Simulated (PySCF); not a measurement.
**CuHO (charge +1): geometry relaxation**

The run: geometry relaxation of CuHO, charge +1, multiplicity 2. Method and program: HF/6-31G*, UHF (PySCF 2.14.0).

The atoms were displaced at random from an optimised geometry. The geometry is that of the parent species in another charge or spin state. Figures and captions count atoms from 1; the log counts them from 0 in places.

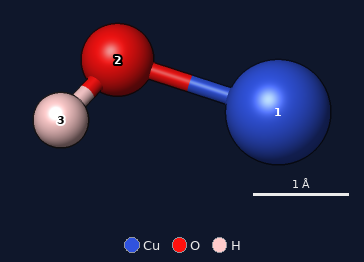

Fig. 1: The structure as given in the input (ball-and-stick view, seen at a tilt; atoms are numbered from 1 in the order of the input). Sticks mark near contacts. Bond lengths as drawn: Cu–O 1.79 Å and H–O 0.97 Å.

## Input file (input.py)
```python
import numpy
from pyscf import gto, scf, symm
from pyscf.hessian import thermo
from pyscf.geomopt.geometric_solver import kernel as optimise

mol = gto.M(
    atom='''
Cu  -1.163720   0.299313  -0.615502
O    0.394912   0.309523   0.256661
H    0.746319  -0.595983   0.314834
''',
    charge=1,
    basis='6-31g*',
    max_memory=1860,
    spin=1,
    verbose=3,
)

mf = scf.UHF(mol)
mf.conv_tol = 1e-10
mf = mf.newton()
converged, mol_eq = optimise(mf, maxsteps=80)
print('converged:', converged)
print(mol_eq.tostring())

mf.reset(mol_eq)
mol = mol_eq
mf.kernel()
e_tot = mf.e_tot
print(f'total energy: {e_tot:.8f} hartree')
hess = mf.Hessian().kernel()
modes = thermo.harmonic_analysis(mol, hess)
print('frequencies (1/cm)', numpy.round(modes['freq_wavenumber'], 1))
symm.geom.TOLERANCE = 1e-3  # for the symmetry number
th = thermo.thermo(mf, modes['freq_au'], 298.15, 101325)
thermo.dump_thermo(mol, th)
```

Launched with:
```bash
OMP_NUM_THREADS=1 python input.py
```

## What the program printed
```
[file] SyntaxWarning: invalid escape sequence '\W'
  S = {(paw_set(r)[0], bool(re.search(r"spin_orbit\W+true|paw_fr", str((r.get("files") or {}).get("input") or "")) or re.search("(?i)spin.orbit\W+(value\W+)?(true|yes)|value\W+spin-orbit", json.dumps(r.get("inputs"), default=str)))) for r in records}

#|     Arguments passed to driver run_optimizer():      |#
customengine              <pyscf.geomopt.geometric_solver.PySCFEngine object>
maxiter                   80
----------------------------------------------------------
Custom engine selected.
Bonds will be generated from interatomic distances less than 1.20 times sum of covalent radii
9 internal coordinates being used (instead of 9 Cartesians)
Internal coordinate system (atoms numbered from 1):
Distance 1-2
Distance 2-3
Angle 1-2-3
Translation-X 1-3
Translation-Y 1-3
Translation-Z 1-3
Rotation-A 1-3
Rotation-B 1-3
Rotation-C 1-3
<class 'geometric.internal.Distance'> : 2
<class 'geometric.internal.Angle'> : 1
<class 'geometric.internal.TranslationX'> : 1
<class 'geometric.internal.TranslationY'> : 1
<class 'geometric.internal.TranslationZ'> : 1
<class 'geometric.internal.RotationA'> : 1
<class 'geometric.internal.RotationB'> : 1
<class 'geometric.internal.RotationC'> : 1
> ===== Optimization Info: ====
> Job type: Energy minimization
> Maximum number of optimization cycles: 80
> Initial / maximum trust radius (Angstrom): 0.100 / 0.300
> Convergence Criteria:
> Will converge when all 5 criteria are reached:
>  |Delta-E| < 1.00e-06
>  RMS-Grad  < 3.00e-04
>  Max-Grad  < 4.50e-04
>  RMS-Disp  < 1.20e-03
>  Max-Disp  < 1.80e-03
> === End Optimization Info ===

Geometry optimization cycle 1
Cartesian coordinates (Angstrom)
 Atom        New coordinates             dX        dY        dZ
  Cu  -1.163720   0.299313  -0.615502    0.000000 -0.000000  0.000000
   O   0.394912   0.309523   0.256661   -0.000000  0.000000  0.000000
   H   0.746319  -0.595983   0.314834    0.000000  0.000000  0.000000

WARN: Mole.unit (angstrom) is changed to Bohr

WARN: HOMO -0.335607057699949 >= LUMO -0.335607057699949

converged SCF energy = -1713.80538718323  <S^2> = 0.76016659  2S+1 = 2.0101409
--------------- SecondOrderUHF_Scanner gradients ---------------
         x                y                z
0 Cu    -0.0237112069    -0.0058073015    -0.0141301389
1 O     0.0246716904     0.0284010682     0.0181127570
2 H    -0.0009604835    -0.0225937666    -0.0039826182
----------------------------------------------
cycle 1: E = -1713.80538718  dE = -1713.81  norm(grad) = 0.0553738
Step    0 : Gradient = 3.197e-02/4.175e-02 (rms/max) Energy = -1713.8053871832
Hessian Eigenvalues: 5.00000e-02 5.00000e-02 5.00000e-02 ... 1.60000e-01 2.72441e-01 5.27601e-01

Geometry optimization cycle 2
Cartesian coordinates (Angstrom)
 Atom        New coordinates             dX        dY        dZ
  Cu  -1.154184   0.317535  -0.607396    0.009536  0.018222  0.008106
   O   0.360609   0.274576   0.232170   -0.034303 -0.034947 -0.024491
   H   0.771086  -0.579258   0.331219    0.024767  0.016725  0.016385
converged SCF energy = -1713.8094148019  <S^2> = 0.75749495  2S+1 = 2.007481
--------------- SecondOrderUHF_Scanner gradients ---------------
         x                y                z
0 Cu    -0.0044891107    -0.0035386710    -0.0030472212
1 O     0.0090659797     0.0075474490     0.0062151648
2 H    -0.0045768691    -0.0040087779    -0.0031679436
----------------------------------------------
cycle 2: E = -1713.8094148  dE = -0.00402762  norm(grad) = 0.016334
Step    1 : Displace = 3.936e-02/5.475e-02 (rms/max) Trust = 1.000e-01 (=) Grad = 9.430e-03/1.333e-02 (rms/max) E (change) = -1713.8094148019 (-4.028e-03) Quality = 1.364
Hessian Eigenvalues: 5.00000e-02 5.00000e-02 5.00000e-02 ... 9.53219e-02 2.83894e-01 5.55315e-01

Geometry optimization cycle 3
Cartesian coordinates (Angstrom)
 Atom        New coordinates             dX        dY        dZ
  Cu  -1.163865   0.341704  -0.609117   -0.009681  0.024169 -0.001721
   O   0.332862   0.239344   0.211298   -0.027747 -0.035231 -0.020872
   H   0.808514  -0.568196   0.353812    0.037427  0.011062  0.022593
converged SCF energy = -1713.81044854181  <S^2> = 0.75631283  2S+1 = 2.0063029
--------------- SecondOrderUHF_Scanner gradients ---------------
         x                y                z
0 Cu     0.0025081867    -0.0011476972     0.0012259460
1 O    -0.0004190184     0.0006723067    -0.0001315075
2 H    -0.0020891682     0.0004753905    -0.0010944385
----------------------------------------------
cycle 3: E = -1713.81044854  dE = -0.00103374  norm(grad) = 0.00394264
Step    2 : Displace = 4.148e-02/4.948e-02 (rms/max) Trust = 1.414e-01 (+) Grad = 2.276e-03/3.018e-03 (rms/max) E (change) = -1713.8104485418 (-1.034e-03) Quality = 1.132
Hessian Eigenvalues: 5.00000e-02 5.00000e-02 5.00000e-02 ... 7.48941e-02 3.02461e-01 5.60701e-01

Geometry optimization cycle 4
Cartesian coordinates (Angstrom)
 Atom        New coordinates             dX        dY        dZ
  Cu  -1.171422   0.349542  -0.612143   -0.007557  0.007838 -0.003026
   O   0.327707   0.229289   0.206884   -0.005155 -0.010056 -0.004413
   H   0.821226  -0.565978   0.361251    0.012712  0.002218  0.007439
converged SCF energy = -1713.81051926358  <S^2> = 0.75605793  2S+1 = 2.0060488
--------------- SecondOrderUHF_Scanner gradients ---------------
         x                y                z
0 Cu    -0.0004004923    -0.0000694208    -0.0002342916
1 O     0.0007042416    -0.0001117462     0.0003763244
2 H    -0.0003037493     0.0001811670    -0.0001420328
----------------------------------------------
cycle 4: E = -1713.81051926  dE = -7.07218e-05  norm(grad) = 0.00100768
Step    3 : Displace = 1.287e-02/1.480e-02 (rms/max) Trust = 2.000e-01 (+) Grad = 5.818e-04/8.063e-04 (rms/max) E (change) = -1713.8105192636 (-7.072e-05) Quality = 1.068
Hessian Eigenvalues: 5.00000e-02 5.00000e-02 5.00000e-02 ... 6.36232e-02 3.32306e-01 5.54150e-01

Geometry optimization cycle 5
Cartesian coordinates (Angstrom)
 Atom        New coordinates             dX        dY        dZ
  Cu  -1.171749   0.350628  -0.612160   -0.000327  0.001086 -0.000017
   O   0.326333   0.227768   0.205885   -0.001374 -0.001521 -0.001000
   H   0.822927  -0.565543   0.362268    0.001701  0.000435  0.001017
converged SCF energy = -1713.81052081309  <S^2> = 0.75601283  2S+1 = 2.0060038
--------------- SecondOrderUHF_Scanner gradients ---------------
         x                y                z
0 Cu     0.0000496028    -0.0000081499     0.0000264636
1 O    -0.0000990036     0.0000995087    -0.0000401229
2 H     0.0000494008    -0.0000913588     0.0000136593
----------------------------------------------
cycle 5: E = -1713.81052081  dE = -1.54951e-06  norm(grad) = 0.000188452
Step    4 : Displace = 1.880e-03/2.280e-03 (rms/max) Trust = 2.828e-01 (+) Grad = 1.088e-04/1.460e-04 (rms/max) E (change) = -1713.8105208131 (-1.550e-06) Quality = 0.965
Hessian Eigenvalues: 5.00000e-02 5.00000e-02 5.00000e-02 ... 6.03683e-02 3.49041e-01 5.74567e-01

Geometry optimization cycle 6
Cartesian coordinates (Angstrom)
 Atom        New coordinates             dX        dY        dZ
  Cu  -1.171799   0.350657  -0.612184   -0.000051  0.000029 -0.000024
   O   0.326350   0.227685   0.205882    0.000018 -0.000082 -0.000003
   H   0.822960  -0.565490   0.362294    0.000033  0.000053  0.000026
converged SCF energy = -1713.81052082732  <S^2> = 0.75601284  2S+1 = 2.0060038
--------------- SecondOrderUHF_Scanner gradients ---------------
         x                y                z
0 Cu    -0.0000014242     0.0000006693    -0.0000006934
1 O     0.0000051154    -0.0000080648     0.0000016272
2 H    -0.0000036912     0.0000073955    -0.0000009338
----------------------------------------------
cycle 6: E = -1713.81052083  dE = -1.42318e-08  norm(grad) = 1.28842e-05
```

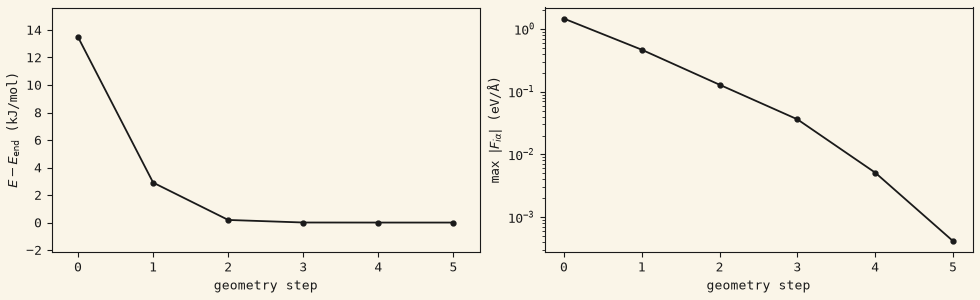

Fig. 2: Progress of the relaxation, step by step (steps are counted from 0).

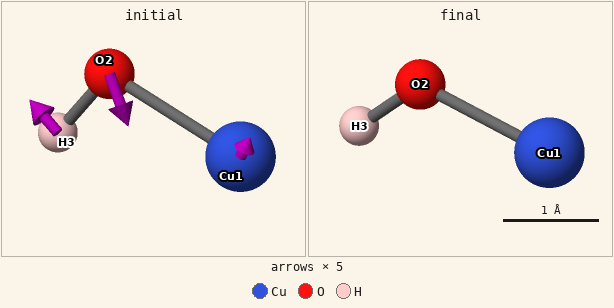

Fig. 3: Before (left) and after (right) the relaxation, at one scale (ball-and-stick view, seen at a tilt). The pink arrows give the displacements, magnified 5 times. The energy falls by 13.5 kJ/mol in 5 geometry steps. The largest force component goes from 1.5 to 0.00042 eV/Å. O2 moves most after the best rigid fit: 0.12 Å. Largest moves by element: O 0.12 Å, H 0.10 Å, Cu 0.05 Å. Among the contacts that change: Cu1–O2 1.786 → 1.711 Å, O2–H3 0.973 → 0.949 Å. Among the angles that change: Cu1–O2–H3 109.8° → 126.7°. (Atoms are counted from 1 in the order of the input.)

```
Step    5 : Displace = 7.206e-05/8.653e-05 (rms/max) Trust = 3.000e-01 (+) Grad = 7.439e-06/9.688e-06 (rms/max) E (change) = -1713.8105208273 (-1.423e-08) Quality = 0.935
Hessian Eigenvalues: 5.00000e-02 5.00000e-02 5.00000e-02 ... 6.03683e-02 3.49041e-01 5.74567e-01
Converged! =D

converged: True
Cu         -1.17179950        0.35065735       -0.61218366
O           0.32635049        0.22768547        0.20588228
H           0.82296001       -0.56548982        0.36229438

WARN: HOMO -0.329777654286039 >= LUMO -0.329777654286039

converged SCF energy = -1713.81052082733  <S^2> = 0.75601152  2S+1 = 2.0060025
total energy: -1713.81052083 hartree
frequencies (1/cm) [ 736.7  844.3 4112.6]
temperature 298.1500 [K]
pressure 101325.00 [Pa]
Rotational constants [GHz] 964.82581 12.26410 12.11017
Symmetry number 1
Zero-point energy (ZPE) 0.01297 [Eh]   34055.318 [J/mol]
                           tot       elec      trans        rot        vib
Entropy [J/mol/K]       247.890      5.763    163.483     76.805      1.839
Cv [J/mol/K]             30.555      0.000     12.472     12.472      5.611
Cp [J/mol/K]             38.869      0.000     20.786     12.472      5.611
Internal energy [J/mol]                      3718.434   3718.434  34489.308
Internal energy [Eh]   -1713.79455  -1713.81052
Enthalpy [J/mol]                             6197.391   3718.434  34489.308
Enthalpy [Eh]          -1713.79361
Gibbs free energy [J/mol]                  -42545.070 -19180.906  33940.926
Gibbs free energy [Eh] -1713.82176
```

## Trajectory as extended XYZ (Å, eV, eV/Å), 6 frames, from step=0 to step=5
```
3
Properties=species:S:1:pos:R:3:forces:R:3 step=0 energy=-46635.02034
Cu   -1.1637    0.2993   -0.6155    1.2193   0.2986   0.7266
O     0.3949    0.3095    0.2567   -1.2687  -1.4604  -0.9314
H     0.7463   -0.5960    0.3148    0.0494   1.1618   0.2048
3
Properties=species:S:1:pos:R:3:forces:R:3 step=1 energy=-46635.12994
Cu   -1.1542    0.3175   -0.6074    0.2308   0.1820   0.1567
O     0.3606    0.2746    0.2322   -0.4662  -0.3881  -0.3196
H     0.7711   -0.5793    0.3312    0.2354   0.2061   0.1629
3
Properties=species:S:1:pos:R:3:forces:R:3 step=2 energy=-46635.15807
Cu   -1.1639    0.3417   -0.6091   -0.1290   0.0590  -0.0630
O     0.3329    0.2393    0.2113    0.0215  -0.0346   0.0068
H     0.8085   -0.5682    0.3538    0.1074  -0.0244   0.0563
3
Properties=species:S:1:pos:R:3:forces:R:3 step=3 energy=-46635.15999
Cu   -1.1714    0.3495   -0.6121    0.0206   0.0036   0.0120
O     0.3277    0.2293    0.2069   -0.0362   0.0057  -0.0194
H     0.8212   -0.5660    0.3613    0.0156  -0.0093   0.0073
3
Properties=species:S:1:pos:R:3:forces:R:3 step=4 energy=-46635.16003
Cu   -1.1717    0.3506   -0.6122   -0.0026   0.0004  -0.0014
O     0.3263    0.2278    0.2059    0.0051  -0.0051   0.0021
H     0.8229   -0.5655    0.3623   -0.0025   0.0047  -0.0007
3
Properties=species:S:1:pos:R:3:forces:R:3 step=5 energy=-46635.16003
Cu   -1.1718    0.3507   -0.6122    0.0001   0.0000   0.0000
O     0.3263    0.2277    0.2059   -0.0003   0.0004  -0.0001
H     0.8230   -0.5655    0.3623    0.0002  -0.0004   0.0000
```

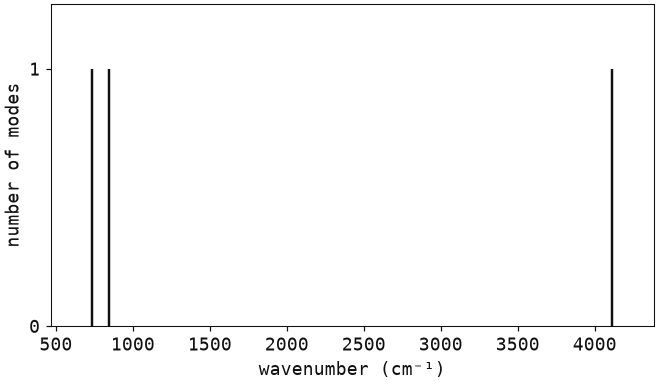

Fig. 4: Harmonic vibrational wavenumbers from the force constants; neighbouring modes closer than 15 cm⁻¹ are counted in one stick. 3 modes from 737 to 4113 cm⁻¹, none imaginary.

## Key numbers

```json
{"quantity": "outcome", "value": "converged"}
{"quantity": "total energy", "value": "−1713.810521 hartree"}
{"quantity": "basis functions", "value": "50"}
{"quantity": "⟨S²⟩", "value": "0.756"}
{"quantity": "zero-point energy", "value": "0.012971 hartree"}
{"quantity": "wavenumbers, lowest and highest", "value": "737 and 4113 cm⁻¹"}
{"quantity": "hardware", "value": "1 thread of Arm Neoverse V2, 128 GiB of memory available, shared host"}
{"quantity": "wall time", "value": "32 s"}
{"quantity": "peak memory", "value": "0.15 GiB"}
```

## Remarks

Further notes kept with the run: dipole of an ion depends on the origin.
